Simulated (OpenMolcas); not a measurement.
**SeOF2 (SMILES O=[Se](F)F) at ACPF/ANO-S-VDZP**

Aim: the energy difference between two shapes of SeOF2 at ACPF/ANO-S-VDZP, from 2 runs. 

The calculation is run with OpenMolcas 26.06.

2 further runs of the same task are left out: 1 that didn't finish, 1 set aside as unsound or not needed.

## (1) The molecule

SeOF2 has 4 atoms, charge 0, and is taken as a singlet. SMILES: `O=[Se](F)F`. Geometry: a GFN2-xTB relaxation, a rough one for these elements and not checked as a minimum.

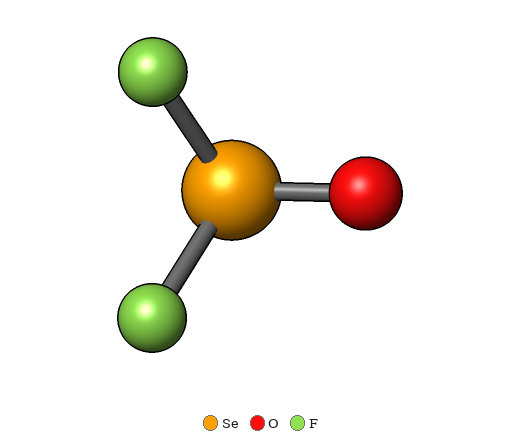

The structure, seen from a chosen angle (selenium orange, oxygen red, fluorine green).

## (2) A single-point energy at ACPF/ANO-S-VDZP

Input file coord.xyz:

```xyz
4

Se     0.123150     0.002620     0.623340
O      1.473980    -0.030810    -0.078710
F     -0.772290     1.309770    -0.282540
F     -0.824830    -1.281580    -0.262090
```

Input file run.input:

```
&GATEWAY
 Coord = coord.xyz
 Basis = ANO-S-VDZP
 Group = NoSym

&SEWARD

&SCF
 PrOrbitals = 1 2

&MOTRA
 Frozen = 12

&GUGA
 Electrons = 36
 Spin = 1
 Inactive = 18
 Active = 0
 CIAll = 1

&CPF
 ACPF
```

The run is started by

```console
$ export MOLCAS_MEM=1860
$ pymolcas run.input > run.log
```

The program printed:

```text
--- Start Module: gateway ---
[...]
--- Stop Module: gateway /rc=_RC_ALL_IS_WELL_ ---
[...]
      Basis functions           69
[...]
       Convergence after  13 Iterations
[...]
::    Total SCF energy                              -2673.5714969447
[...]
      Total spin, S                                     0.0000000000
[...]
      *** WARNING: Default frozen orbitals is overwritten by user input.
      *** Default values:  17
[...]
--- Start Module: guga ---
[...]
--- Stop Module: guga /rc=_RC_ALL_IS_WELL_ ---
--- Start Module: cpf ---
[...]
      Active orbitals                            0       0
[...]
      Spin quantum number                      0.0
[...]
     FINAL ACPF ENERGY       -2674.33342454
     FINAL CORRELATION ENERGY   -0.76192759  REFERENCE ENERGY   -2673.57149694
[...]
      Title:  ACPF natural orbitals
[...]
      Total electronic charge=   60.000000
      Total            charge=    0.000000
[...]
      Dipole Moment (debye):
      Origin of the operator (angstrom)=    0.0230    0.0019    0.2853
                   X=  7.2456E-01               Y=  1.2258E-02               Z=  3.1849E+00           Total=  3.2663E+00
      Quadrupole Moment (debye*angstrom):
[...]
--- Stop Module: cpf /rc=_RC_ALL_IS_WELL_ ---
[...]
```

Run time: 20 s. Hardware: 1 thread of Arm Neoverse V2, shared host; peak memory 0.41 GiB.

## (3) The distorted shape

Input file coord.xyz:

```xyz
4

Se     0.138617    -0.015459     0.675799
O      1.424099    -0.036129    -0.086409
F     -0.760636     1.253621    -0.366911
F     -0.795706    -1.341902    -0.269920
```

Input file run.input:

```
* F2OSe ACPF
>>> EXPORT MOLCAS_PRINT=2

&GATEWAY
  Coord
  coord.xyz
  Basis
  ANO-S-VDZP
  Group
  NoSym

&SEWARD

&SCF
  PrOrbitals
  1 2

&MOTRA
  Frozen
  12

&GUGA
  Electrons
  36
  Spin
  1
  Inactive
  18
  Active
  0
  CIAll
  1

&CPF
  ACPF
```

The run is started by

```console
$ export MOLCAS_MEM=1860
$ pymolcas run.input > run.log
```

The program printed:

```text
--- Start Module: gateway ---
[...]
--- Stop Module: gateway /rc=_RC_ALL_IS_WELL_ ---
[...]
      Basis functions           69
[...]
       Convergence after  13 Iterations
[...]
::    Total SCF energy                              -2673.5538232382
[...]
      Total spin, S                                     0.0000000000
[...]
      *** WARNING: Default frozen orbitals is overwritten by user input.
      *** Default values:  17
[...]
--- Start Module: guga ---
[...]
--- Stop Module: guga /rc=_RC_ALL_IS_WELL_ ---
--- Start Module: cpf ---
[...]
      Active orbitals                            0       0
[...]
      Spin quantum number                      0.0
[...]
     FINAL ACPF ENERGY       -2674.31868704
     FINAL CORRELATION ENERGY   -0.76486381  REFERENCE ENERGY   -2673.55382324
[...]
      Title:  ACPF natural orbitals
[...]
      Total electronic charge=   60.000000
      Total            charge=    0.000000
[...]
      Dipole Moment (debye):
      Origin of the operator (angstrom)=    0.0320   -0.0261    0.3026
                   X=  1.1102E+00               Y=  1.1076E-01               Z=  3.6978E+00           Total=  3.8625E+00
      Quadrupole Moment (debye*angstrom):
[...]
--- Stop Module: cpf /rc=_RC_ALL_IS_WELL_ ---
[...]
```

It took 20 s on 1 thread of Arm Neoverse V2, shared host; peak memory 0.41 GiB.

## (4) Outcome

At ACPF/ANO-S-VDZP, 12 core orbitals frozen:

| quantity | value |
| --- | --- |
| first shape: total energy | -2674.33342 Eh |
| first shape: dipole moment (mean-field density) | 4.05 D |
| first shape: HOMO energy (Hartree–Fock orbitals) | -14.20 eV |
| first shape: LUMO energy (Hartree–Fock orbitals) | 0.42 eV |
| first shape: HOMO–LUMO gap (Hartree–Fock orbitals) | 14.62 eV |
| first shape: correlation energy (12 core orbitals frozen) | -761.9 mEh |
| distorted shape: total energy | -2674.31869 Eh |
| distorted shape: dipole moment (mean-field density) | 4.85 D |
| distorted shape: HOMO energy (Hartree–Fock orbitals) | -14.43 eV |
| distorted shape: LUMO energy (Hartree–Fock orbitals) | -0.10 eV |
| distorted shape: HOMO–LUMO gap (Hartree–Fock orbitals) | 14.32 eV |
| distorted shape: correlation energy (12 core orbitals frozen) | -764.9 mEh |
| energy change with the atoms displaced | 0.401 eV |

In words: With the atoms displaced the energy rises by 0.40 eV (9.2 kcal/mol). The first shape isn't relaxed at this level, so the change isn't measured from a minimum.
